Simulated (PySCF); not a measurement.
C5H14O3Si (SMILES CC[Si](OC)(OC)OC)

Input file:

```
{"job": {"kind": "nmr", "xc": "PBE0", "basis": "pcSseg-1"}, "charge": 0, "multiplicity": 1}
Si     0.007501    -0.009583    -0.076992
C     -0.029605    -0.241592     1.766044
C      0.318313     1.028650     2.539665
H      0.666559    -1.058039     2.026916
H     -1.035042    -0.607824     2.039425
H      0.276663     0.871748     3.628747
H      1.331020     1.376345     2.285977
H     -0.376271     1.846532     2.292384
O      1.525759     0.513373    -0.458279
C      1.907372     1.005536    -1.715086
H      1.900931     0.212247    -2.483756
H      2.930609     1.404675    -1.643333
H      1.237986     1.814637    -2.053148
O     -1.049540     1.133811    -0.627342
C     -2.416073     0.953320    -0.868887
H     -2.618181     0.001332    -1.388786
H     -2.779164     1.778882    -1.500622
H     -3.000763     0.965201     0.069276
O     -0.401785    -1.396217    -0.895634
C      0.235626    -2.633698    -0.760944
H      1.331912    -2.552517    -0.874042
H     -0.135631    -3.314828    -1.542341
H      0.029072    -3.102350     0.219010
```

Command:

```sh
OMP_NUM_THREADS=2 python probes_run.py task.json out
```

Geometry: PBE0-D3(BJ)/def2-SVP.

All numbers below come from PySCF, PBE0/pcSseg-1, SCF density, gas phase, non-relativistic.

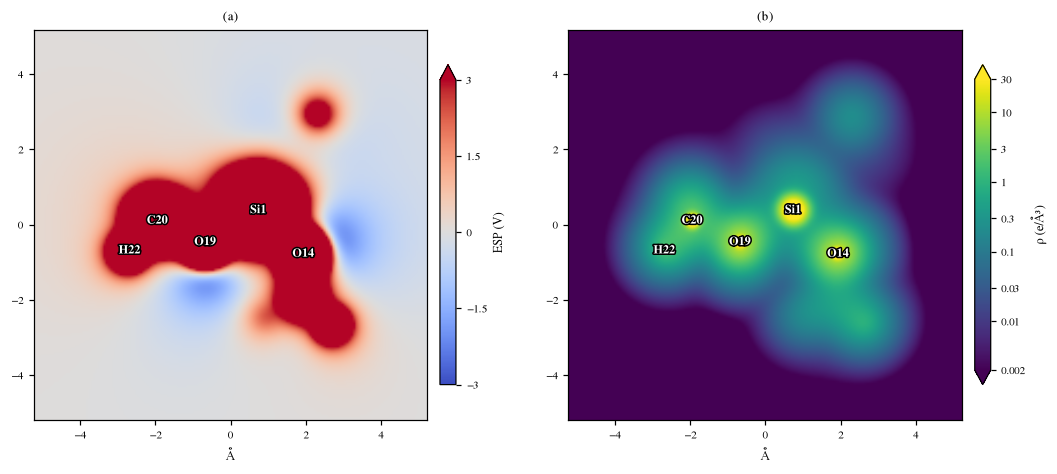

Figure 1. (a) molecular electrostatic potential; (b) electron density on the plane of atoms Si1, O19 and C20.

### Read the bonding off the picture.

The plane passes through Si, O, C and H nuclei. C–O (1.40 Å): the density is about 2.1 e/Å³ at the midpoint, with its minimum of 1.8 e/Å³ about 0.5 Å from C. Si–O (1.65 Å): the density is about 1.1 e/Å³ at the midpoint. C–H (1.10 Å): ρ at the midpoint is about 2 e/Å³. In this plane, outside the dense part of the molecule, the potential is most negative (−1.9 V) near O14.

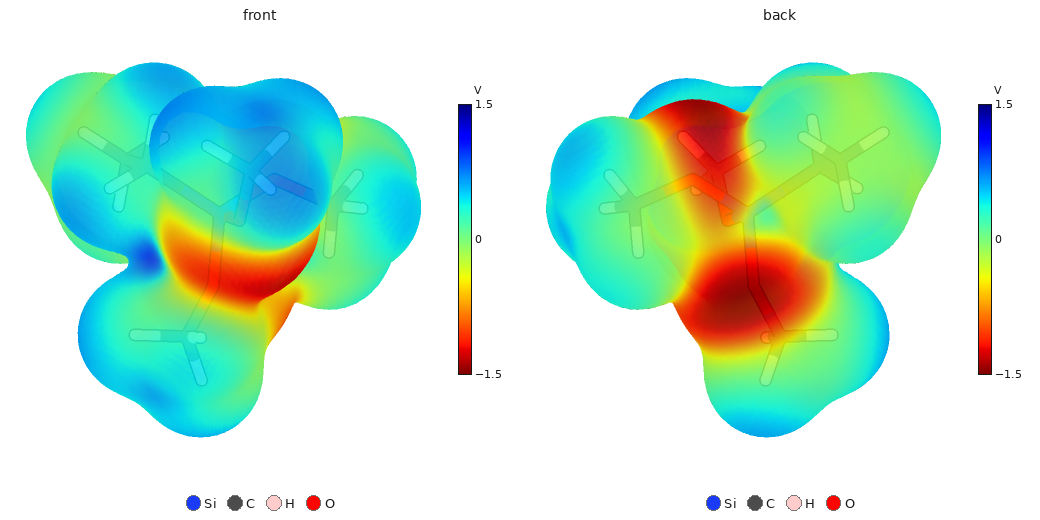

Figure 2. The electrostatic potential painted on the density surface at 0.002 e/bohr³, seen from the front and from behind; the colour scale runs from red (negative) to blue (positive).

### Where is the surface potential most negative and most positive?

The most negative region (about −1.4 V) lies over O9 and O14, the most positive (about +0.8 V) over Si1 and C20.

### How polar is the molecule by this calculation?

Its dipole moment is 1.24 D.

The PBE0/pcSseg-1 NMR shielding run behind this (23 atoms in its input) took 27 s on 2 threads of Intel Xeon 6975P-C, with a peak memory of 2 GiB. The host was shared, so the time is rough.
